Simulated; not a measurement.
# Geometry relaxation of CH$_{7}$GaSi (part 1 of 2)

System: CH$_{7}$GaSi, SMILES [CH3][GaH][SiH3].
Method: HF/6-31G*, RHF.

The geometry comes from this level: PBE0-D4/def2-TZVP. Figures and captions count atoms from 1; the log counts them from 0 in places.

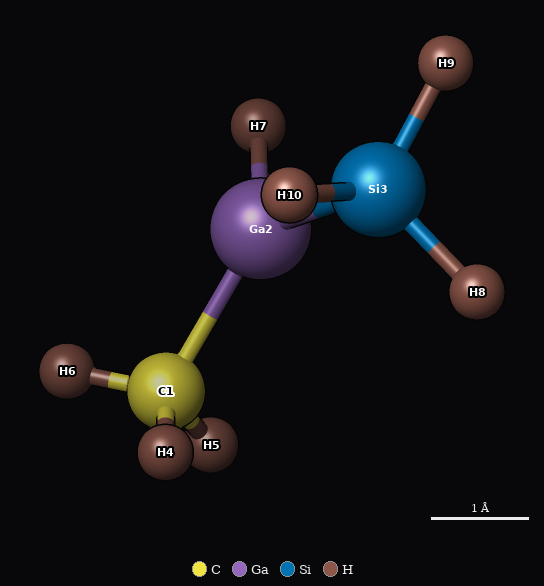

*The structure as given in the input (ball-and-stick view, seen at a tilt; atoms are numbered from 1 in the order of the input). Sticks mark near contacts.*

**Input**
```yaml
crystal:
  periodic: [false, false, false]
  atoms:
    - {symbol: C, position_ang: [-1.123300, 1.394100, -0.619200]}
    - {symbol: Ga, position_ang: [0.561500, 0.659300, 0.093300]}
    - {symbol: Si, position_ang: [0.786700, -1.705300, 0.550700]}
    - {symbol: H, position_ang: [-1.924300, 0.656600, -0.670400]}
    - {symbol: H, position_ang: [-0.947000, 1.785400, -1.626000]}
    - {symbol: H, position_ang: [-1.454200, 2.236500, -0.005700]}
    - {symbol: H, position_ang: [1.759600, 1.654600, 0.346000]}
    - {symbol: H, position_ang: [0.531000, -2.496200, -0.688800]}
    - {symbol: H, position_ang: [2.125000, -2.100900, 1.069700]}
    - {symbol: H, position_ang: [-0.231700, -2.135100, 1.553300]}
basis:
  gaussian:
    orbitals: "6-31G*"
relax:
  f_tol: 0.002
hamiltonian:
  xc: hf
output: {orbitals: {seedname: orbitals}}
```

Command:
```bash
dft run run.yaml --threads 1 --pin off --max-ram 3480MiB --events-out events.jsonl --progress --plain --runs-dir runs
```

**Log**
```
The last accepted step is kept in runs//last_step.txt (removed where the run ends without a failure and the disk answers)
Functional definition: HF
  name "HF"
  exchange = exact_x
  correlation = 0
924 factors; integrals over basis functions are off by at most 6.1e-4 eV
mean field evaluation 1: about -61327.3196 eV, gradient 2.3e1 eV
mean field evaluation 2: about -61327.3680 eV, gradient 2.3e1 eV
mean field evaluation 4: about -61329.1253 eV, gradient 2.8e0 eV
mean field evaluation 8: about -61329.1579 eV, gradient 1.5e-4 eV
mean field -61329.15786627 eV, -2253.8049811892 hartree, gradient 1.7e-5 eV, S^2 0.000000; 0 other end points of the search recorded, 0 dependent functions left out
the calculation of the forces begins
reference -61329.15786627 eV, -2253.8049811892 hartree; 29, 29 occupied and 54, 54 virtual orbitals, 924 factors
relax step   1: F+E_penalty+E_count = -61329.15786627 eV  Δ(F+E_penalty+E_count) = +0.000e0 eV  max|allowed force component| = 5.528e-1 eV/Å  Δτ_max = 0.0000 Å  (31 SCF iters, accepted)
these checks for a lower state are left out or cut short: starts, cluster_reference, orbital_swaps, neighbouring_geometries, increment
924 factors; integrals over basis functions are off by at most 6.2e-4 eV
mean field evaluation 16: about -61329.1766 eV, gradient 8.1e-4 eV
mean field -61329.17660001 eV, -2253.8056696414 hartree, gradient 1.6e-5 eV, S^2 0.000000; 0 other end points of the search recorded, 0 dependent functions left out
[... from here on the field's lines of each further geometry are left out, up to the last ...]
relax step   2: F+E_penalty+E_count = -61329.17660001 eV  Δ(F+E_penalty+E_count) = -1.873e-2 eV  max|allowed force component| = 1.517e-1 eV/Å  Δτ_max = 0.0492 Å  (31 SCF iters, accepted)
relax step   3: F+E_penalty+E_count = -61329.17779245 eV  Δ(F+E_penalty+E_count) = -1.192e-3 eV  max|allowed force component| = 4.669e-2 eV/Å  Δτ_max = 0.0246 Å  (25 SCF iters, accepted)
relax step   4: F+E_penalty+E_count = -61329.17816795 eV  Δ(F+E_penalty+E_count) = -3.755e-4 eV  max|allowed force component| = 1.670e-2 eV/Å  Δτ_max = 0.0095 Å  (24 SCF iters, accepted)
relax step   5: F+E_penalty+E_count = -61329.17825458 eV  Δ(F+E_penalty+E_count) = -8.663e-5 eV  max|allowed force component| = 1.323e-2 eV/Å  Δτ_max = 0.0124 Å  (24 SCF iters, accepted)
relax step   6: F+E_penalty+E_count = -61329.17834088 eV  Δ(F+E_penalty+E_count) = -8.631e-5 eV  max|allowed force component| = 5.881e-3 eV/Å  Δτ_max = 0.0061 Å  (24 SCF iters, accepted)
relax step   7: F+E_penalty+E_count = -61329.17834591 eV  Δ(F+E_penalty+E_count) = -5.025e-6 eV  max|allowed force component| = 1.061e-3 eV/Å  Δτ_max = 0.0031 Å  (21 SCF iters, accepted)
relax step   8: F+E_penalty+E_count = -61329.17834872 eV  Δ(F+E_penalty+E_count) = -2.812e-6 eV  max|allowed force component| = 2.394e-3 eV/Å  Δτ_max = 0.0041 Å  (23 SCF iters, accepted)
relax step   9: F+E_penalty+E_count = -61329.17835111 eV  Δ(F+E_penalty+E_count) = -2.387e-6 eV  max|allowed force component| = 3.413e-3 eV/Å  Δτ_max = 0.0048 Å  (25 SCF iters, accepted)
relax step  10: F+E_penalty+E_count = -61329.17835586 eV  Δ(F+E_penalty+E_count) = -4.749e-6 eV  max|allowed force component| = 5.580e-3 eV/Å  Δτ_max = 0.0121 Å  (25 SCF iters, accepted)
relax step  11: F+E_penalty+E_count = -61329.17835906 eV  Δ(F+E_penalty+E_count) = -3.207e-6 eV  max|allowed force component| = 8.648e-3 eV/Å  Δτ_max = 0.0068 Å  (24 SCF iters, accepted)
relax step  12: F+E_penalty+E_count = -61329.17835523 eV  Δ(F+E_penalty+E_count) = +3.834e-6 eV  max|allowed force component| = 1.852e-2 eV/Å  Δτ_max = 0.0153 Å  (25 SCF iters, rejected (line search))
relax step  13: F+E_penalty+E_count = -61329.17836625 eV  Δ(F+E_penalty+E_count) = -7.185e-6 eV  max|allowed force component| = 6.824e-3 eV/Å  Δτ_max = 0.0076 Å  (23 SCF iters, accepted)
relax step  14: F+E_penalty+E_count = -61329.17833352 eV  Δ(F+E_penalty+E_count) = +3.273e-5 eV  max|allowed force component| = 1.251e-2 eV/Å  Δτ_max = 0.0242 Å  (30 SCF iters, rejected (line search))
relax step  15: F+E_penalty+E_count = -61329.17836699 eV  Δ(F+E_penalty+E_count) = -7.387e-7 eV  max|allowed force component| = 6.650e-3 eV/Å  Δτ_max = 0.0117 Å  (25 SCF iters, accepted)
relax step  16: F+E_penalty+E_count = -61329.17837678 eV  Δ(F+E_penalty+E_count) = -9.795e-6 eV  max|allowed force component| = 4.250e-3 eV/Å  Δτ_max = 0.0103 Å  (24 SCF iters, accepted)
relax step  17: F+E_penalty+E_count = -61329.17837621 eV  Δ(F+E_penalty+E_count) = +5.744e-7 eV  max|allowed force component| = 5.826e-3 eV/Å  Δτ_max = 0.0074 Å  (24 SCF iters, rejected (line search))
relax step  18: F+E_penalty+E_count = -61329.17837853 eV  Δ(F+E_penalty+E_count) = -1.743e-6 eV  max|allowed force component| = 3.321e-3 eV/Å  Δτ_max = 0.0037 Å  (23 SCF iters, accepted)
relax step  19: F+E_penalty+E_count = -61329.17838165 eV  Δ(F+E_penalty+E_count) = -3.123e-6 eV  max|allowed force component| = 2.192e-3 eV/Å  Δτ_max = 0.0109 Å  (26 SCF iters, accepted)
relax step  20: F+E_penalty+E_count = -61329.17837943 eV  Δ(F+E_penalty+E_count) = +2.218e-6 eV  max|allowed force component| = 9.057e-3 eV/Å  Δτ_max = 0.0128 Å  (26 SCF iters, rejected (line search))
relax step  21: F+E_penalty+E_count = -61329.17838308 eV  Δ(F+E_penalty+E_count) = -1.435e-6 eV  max|allowed force component| = 1.777e-3 eV/Å  Δτ_max = 0.0062 Å  (23 SCF iters, accepted)
relax step  22: F+E_penalty+E_count = -61329.17838186 eV  Δ(F+E_penalty+E_count) = +1.223e-6 eV  max|allowed force component| = 3.680e-3 eV/Å  Δτ_max = 0.0085 Å  (24 SCF iters, rejected (line search))
relax step  23: F+E_penalty+E_count = -61329.17838364 eV  Δ(F+E_penalty+E_count) = -5.575e-7 eV  max|allowed force component| = 9.630e-4 eV/Å  Δτ_max = 0.0041 Å  (23 SCF iters, accepted)
relax step  24: F+E_penalty+E_count = -61329.17838239 eV  Δ(F+E_penalty+E_count) = +1.253e-6 eV  max|allowed force component| = 4.163e-3 eV/Å  Δτ_max = 0.0130 Å  (25 SCF iters, rejected (line search))
relax step  25: F+E_penalty+E_count = -61329.17838289 eV  Δ(F+E_penalty+E_count) = +7.479e-7 eV  max|allowed force component| = 2.368e-3 eV/Å  Δτ_max = 0.0060 Å  (23 SCF iters, rejected (line search))
relax step  26: F+E_penalty+E_count = -61329.17838299 eV  Δ(F+E_penalty+E_count) = +6.494e-7 eV  max|allowed force component| = 3.158e-3 eV/Å  Δτ_max = 0.0029 Å  (20 SCF iters, rejected (line search))
the calculation of the forces begins
reference -61329.17838389 eV, -2253.8057351978 hartree; 29, 29 occupied and 54, 54 virtual orbitals, 924 factors
relax step  27: F+E_penalty+E_count = -61329.17838389 eV  Δ(F+E_penalty+E_count) = -2.497e-7 eV  max|allowed force component| = 1.722e-4 eV/Å  Δτ_max = 0.0014 Å  (20 SCF iters, accepted)
```

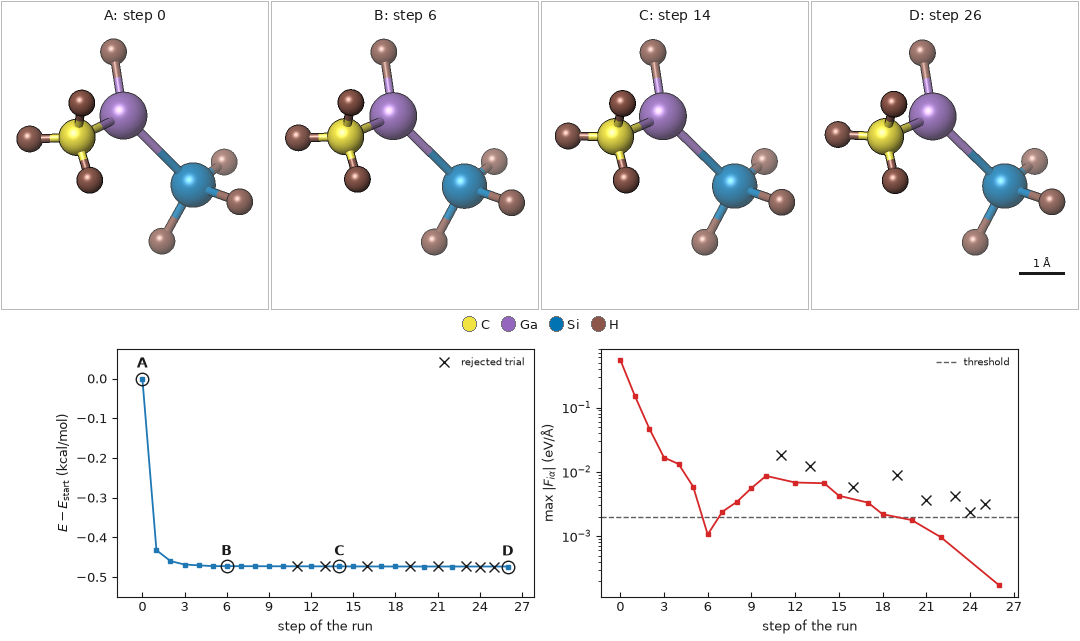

*Frames of the relaxation (ball-and-stick view, seen at a tilt) above the curves, on which the letters mark them (the first geometry is step 0 here and step 1 in the log).*

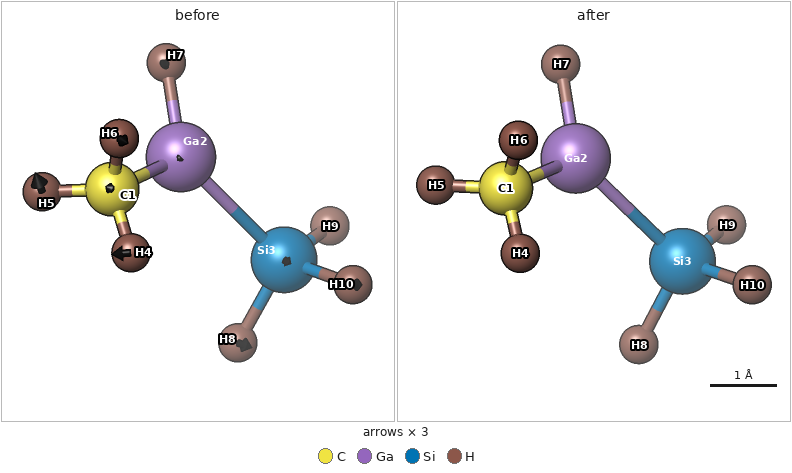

*Before (left) and after (right) the relaxation, at one scale (ball-and-stick view, seen at a tilt). The black arrows give the displacements, magnified 3 times.*

The energy falls by 0.47 kcal/mol in 26 geometry steps. Largest force component: 0.55 eV/Å at the start, 0.00017 eV/Å at the end. The line search rejected the trial steps at points 11, 13, 16, 19, 21, 23, 24, 25 (counted from 0) and went back. The atom that moves furthest after the best rigid fit is H5 (0.12 Å). Largest moves by element: H 0.12 Å, Si 0.05 Å, C 0.05 Å, Ga 0.03 Å. Distances before and after: Ga2–Si3 2.419 → 2.462 Å, C1–Ga2 1.971 → 1.994 Å, Ga2–H7 1.578 → 1.590 Å, Si3–H10 1.492 → 1.483 Å. (Atoms are counted from 1 in the order of the input.)

```
924 factors; integrals over basis functions are off by at most 6.3e-4 eV
mean field -61329.17838389 eV, -2253.8057351978 hartree, gradient 4.3e-5 eV, S^2 0.000000; 1 other end points of the search recorded, 0 dependent functions left out
the calculation of the forces begins
reference -61329.17838389 eV, -2253.8057351978 hartree; 29, 29 occupied and 54, 54 virtual orbitals, 924 factors
Total energy: -61329.17838389 eV, -2253.8057351978 hartree
Atom 0 at    -1.141007     1.431744    -0.637516 Å, force     0.000079     0.000152    -0.000002 eV/Å
Atom 1 at     0.553069     0.651384     0.068090 Å, force     0.000072    -0.000166    -0.000079 eV/Å
Atom 2 at     0.792542    -1.746889     0.569592 Å, force    -0.000058     0.000054     0.000116 eV/Å
Atom 3 at    -1.929973     0.698959    -0.764197 Å, force     0.000102     0.000001     0.000016 eV/Å
Atom 4 at    -0.958907     1.905954    -1.599356 Å, force    -0.000062     0.000018     0.000028 eV/Å
Atom 5 at    -1.501040     2.208058     0.033836 Å, force    -0.000005    -0.000061    -0.000040 eV/Å
Atom 6 at     1.778967     1.635907     0.305823 Å, force    -0.000112     0.000100    -0.000068 eV/Å
Atom 7 at     0.551236    -2.565905    -0.642544 Å, force    -0.000023     0.000097    -0.000026 eV/Å
Atom 8 at     2.136307    -2.095856     1.082432 Å, force     0.000024    -0.000023     0.000007 eV/Å
Atom 9 at    -0.197894    -2.174356     1.586740 Å, force    -0.000017    -0.000172     0.000048 eV/Å
Dipole moment:    -0.110854     0.125227    -0.059173 e Å
```

**Trajectory as extended XYZ (Å, eV, eV/Å), 27 frames, from step=1 to step=27**
```
10
Properties=species:S:1:pos:R:3:forces:R:3 step=1 energy=-61329.15787
C    -1.1233    1.3941   -0.6192   -0.3383   0.2379  -0.1735
Ga    0.5615    0.6593    0.0933    0.1392   0.1126   0.0372
Si    0.7867   -1.7053    0.5507    0.0351  -0.5528   0.0988
H    -1.9243    0.6566   -0.6704    0.1226   0.1985  -0.0089
H    -0.9470    1.7854   -1.6260   -0.1027  -0.0763   0.1852
H    -1.4542    2.2365   -0.0057    0.0010  -0.1782  -0.1480
H     1.7596    1.6546    0.3460    0.1280   0.1086   0.0263
H     0.5310   -2.4962   -0.6888    0.0437   0.0768   0.1548
H     2.1250   -2.1009    1.0697   -0.1617   0.0392  -0.0612
H    -0.2317   -2.1351    1.5533    0.1331   0.0339  -0.1107
10
Properties=species:S:1:pos:R:3:forces:R:3 step=2 energy=-61329.17660
C    -1.1346    1.4224   -0.6286   -0.1517   0.0846  -0.0812
Ga    0.5587    0.6694    0.0909    0.0711  -0.0725   0.0351
Si    0.7992   -1.7396    0.5607   -0.0333  -0.0561  -0.0015
H    -1.9392    0.6961   -0.6829    0.0303   0.0148   0.0080
H    -0.9699    1.8136   -1.6324    0.0139  -0.0297   0.0449
H    -1.4723    2.2602   -0.0210    0.0312  -0.0430  -0.0036
H     1.7651    1.6705    0.3455    0.0219   0.0006   0.0086
H     0.5520   -2.5357   -0.6683    0.0086   0.0296   0.0258
H     2.1312   -2.1317    1.0773   -0.0166   0.0505  -0.0138
H    -0.2070   -2.1761    1.5618    0.0247   0.0212  -0.0222
10
Properties=species:S:1:pos:R:3:forces:R:3 step=3 energy=-61329.17779
C    -1.1366    1.4212   -0.6298   -0.0227   0.0467  -0.0228
Ga    0.5612    0.6651    0.0912   -0.0135  -0.0394   0.0042
Si    0.7925   -1.7427    0.5592    0.0085   0.0456  -0.0053
H    -1.9410    0.6962   -0.6843    0.0120  -0.0125   0.0080
H    -0.9692    1.8124   -1.6316    0.0058  -0.0026   0.0051
H    -1.4701    2.2564   -0.0186    0.0054  -0.0013   0.0038
H     1.7737    1.6606    0.3500   -0.0049  -0.0079  -0.0008
H     0.5506   -2.5363   -0.6697    0.0052  -0.0074   0.0088
H     2.1314   -2.1074    1.0738   -0.0043  -0.0137   0.0008
H    -0.2092   -2.1764    1.5628    0.0085  -0.0074  -0.0017
10
Properties=species:S:1:pos:R:3:forces:R:3 step=4 energy=-61329.17817
C    -1.1396    1.4266   -0.6320    0.0066   0.0028   0.0001
Ga    0.5550    0.6603    0.0898   -0.0077   0.0014  -0.0033
Si    0.7957   -1.7437    0.5604   -0.0065   0.0167  -0.0053
H    -1.9447    0.7026   -0.6869   -0.0028  -0.0032   0.0002
H    -0.9696    1.8181   -1.6329    0.0039   0.0002  -0.0004
H    -1.4699    2.2612   -0.0186    0.0029   0.0015   0.0038
H     1.7703    1.6517    0.3501   -0.0008   0.0016  -0.0004
H     0.5557   -2.5400   -0.6666    0.0018  -0.0122  -0.0020
H     2.1344   -2.1080    1.0750    0.0037   0.0015   0.0012
H    -0.2039   -2.1796    1.5645   -0.0011  -0.0102   0.0061
10
Properties=species:S:1:pos:R:3:forces:R:3 step=5 energy=-61329.17825
C    -1.1407    1.4295   -0.6331    0.0129   0.0034   0.0070
Ga    0.5514    0.6590    0.0876   -0.0109  -0.0109   0.0001
Si    0.7931   -1.7452    0.5597    0.0132  -0.0095   0.0055
H    -1.9483    0.7085   -0.6906   -0.0013  -0.0003  -0.0009
H    -0.9669    1.8234   -1.6322   -0.0061   0.0060  -0.0048
H    -1.4667    2.2631   -0.0161   -0.0061   0.0040  -0.0044
H     1.7675    1.6495    0.3490   -0.0007  -0.0046  -0.0004
H     0.5591   -2.5513   -0.6625   -0.0010   0.0060  -0.0035
H     2.1351   -2.0986    1.0742    0.0025  -0.0008   0.0010
H    -0.2002   -2.1889    1.5670   -0.0025   0.0068   0.0004
10
Properties=species:S:1:pos:R:3:forces:R:3 step=6 energy=-61329.17834
C    -1.1416    1.4317   -0.6338   -0.0015   0.0024  -0.0004
Ga    0.5482    0.6560    0.0868   -0.0013  -0.0059   0.0001
Si    0.7950   -1.7472    0.5609   -0.0004   0.0000   0.0002
H    -1.9506    0.7123   -0.6943    0.0008  -0.0004   0.0000
H    -0.9671    1.8285   -1.6318    0.0000   0.0006   0.0004
H    -1.4679    2.2643   -0.0155    0.0002   0.0000  -0.0005
H     1.7665    1.6436    0.3479    0.0015   0.0028  -0.0001
H     0.5613   -2.5528   -0.6617    0.0004   0.0006   0.0021
H     2.1379   -2.0977    1.0753   -0.0015   0.0001  -0.0005
H    -0.1983   -2.1896    1.5691    0.0017  -0.0003  -0.0014
10
Properties=species:S:1:pos:R:3:forces:R:3 step=7 energy=-61329.17835
C    -1.1418    1.4322   -0.6340   -0.0003   0.0005  -0.0004
Ga    0.5478    0.6553    0.0860    0.0010  -0.0011   0.0006
Si    0.7950   -1.7476    0.5613    0.0000  -0.0001   0.0001
H    -1.9505    0.7127   -0.6967   -0.0001   0.0001  -0.0003
H    -0.9667    1.8314   -1.6310    0.0000   0.0003   0.0003
H    -1.4687    2.2633   -0.0139    0.0000   0.0000   0.0001
H     1.7665    1.6430    0.3465   -0.0008   0.0002  -0.0005
H     0.5615   -2.5540   -0.6607    0.0000   0.0000   0.0000
H     2.1381   -2.0971    1.0755    0.0000   0.0001   0.0000
H    -0.1977   -2.1902    1.5698    0.0000   0.0000   0.0001
```

The run behind this (10 atoms in its input) took 51 s of wall time on one thread of Arm Neoverse V2. The host was shared, and the program was a development build.
